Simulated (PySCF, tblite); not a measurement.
# C2H11BO2Si2: geometry, infrared bands and NMR shifts

What infrared bands and NMR shifts should C2H11BO2Si2 (`COBO[SiH2][SiH2]C`) show?

The runs use tblite 0.8.0 and PySCF 2.14.0, with density-fitted response routines of our own; the level of theory stands in each step. All values are computed, except where a source is named. Atoms are numbered from 0 throughout.

### Step 1. The starting structure

18 atoms, charge 0, multiplicity 1; geometry from: force field or distance geometry start.

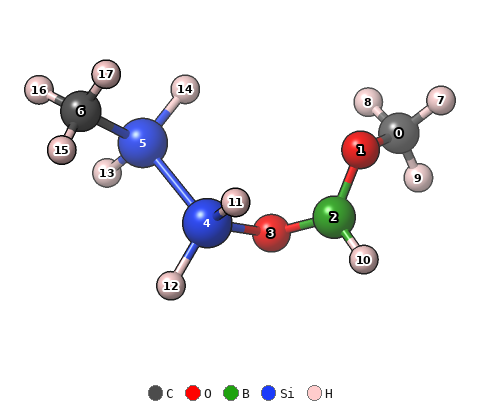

The starting geometry (carbon dark grey, oxygen red, boron green, silicon blue, hydrogen pink), atoms numbered; sticks join atoms by distance.

### Step 2. Optimising the geometry with GFN2-xTB

The job: settings as JSON, then the geometry in Å.

```
{"job": {"kind": "relax", "xc": "GFN2-xTB", "basis": "xTB"}, "charge": 0, "multiplicity": 1}
C      3.365100     0.544300    -0.090900
O      2.299500    -0.007600     0.598200
B      1.810200    -1.244800     0.011300
O      0.814600    -1.263100    -1.061900
Si    -0.758700    -1.268600    -0.334500
Si    -1.729200     0.621100    -1.053000
C     -3.282100     1.009500    -0.129800
H      4.074900     1.017700     0.632900
H      2.990500     1.383300    -0.727900
H      3.893400    -0.208300    -0.695100
H      2.207300    -2.264100     0.459600
H     -0.610100    -1.266100     1.126100
H     -1.506800    -2.459000    -0.741300
H     -2.068200     0.415000    -2.474700
H     -0.745800     1.734200    -1.019600
H     -3.860700     0.104900     0.184500
H     -3.908800     1.652000    -0.779000
H     -2.993600     1.505900     0.818700
```

On the command line:

```sh
> OMP_NUM_THREADS=1 python probes_run.py task.json out
```

The driver reads the jobs from task.json and runs them one after another.

**Question.** This job is followed by: GFN2-xTB harmonic vibrations, gas phase; GIAO PBE0/pcSseg-1 NMR shielding, non-relativistic, gas phase. What will the session give for the following? strongest single infrared mode (GFN2-xTB); zero-point energy (GFN2-xTB); 13C shifts against TMS (PBE0/pcSseg-1); 1H shifts against TMS (PBE0/pcSseg-1, means over atoms taken as alike); 17O shifts against H2O (PBE0/pcSseg-1); 11B shifts against BF3·OEt2 (PBE0/pcSseg-1); 29Si shifts against TMS (PBE0/pcSseg-1).

The runs gave:

```
                                                              quantity                              value
                             strongest single infrared mode (GFN2-xTB)              1308 cm⁻¹, 683 km/mol
                                          zero-point energy (GFN2-xTB)                      80.2 kcal/mol
                                13C shifts against TMS (PBE0/pcSseg-1)                     54.3, -7.7 ppm
1H shifts against TMS (PBE0/pcSseg-1, means over atoms taken as alike)  5.40, 4.30, 4.19, 3.94, -0.12 ppm
                                17O shifts against H2O (PBE0/pcSseg-1)                   130.8, 109.8 ppm
                           11B shifts against BF3·OEt2 (PBE0/pcSseg-1)                           23.7 ppm
                               29Si shifts against TMS (PBE0/pcSseg-1)                   -26.4, -79.6 ppm
```

The optimisation took 240 steps and gained 1.847 eV; among the close pairs (by a distance rule), B2–O3 changed most, from 1.464 to 1.328 Å. No mode is imaginary among the 48: a minimum at this level. The strongest single mode, at 1308 cm⁻¹, moves mainly B2 and O3. Unscaled tight-binding wavenumbers are off by several per cent, some by more. Its intensities can rank the bands wrongly. C0 (methyl carbon bonded to O) lies farthest downfield among carbon, at 54.3 ppm; pulled downfield by the heteroatom. At PBE0/pcSseg-1: The largest span, 299 ppm, is at O1, where the paramagnetic term is -200 ppm.

Wall-clock with 18 atoms in the input: PBE0/pcSseg-1 NMR shielding in PySCF, 50 s, on one thread of Arm Neoverse N1. Time covers all that its run computed. The hosts were shared with other jobs.
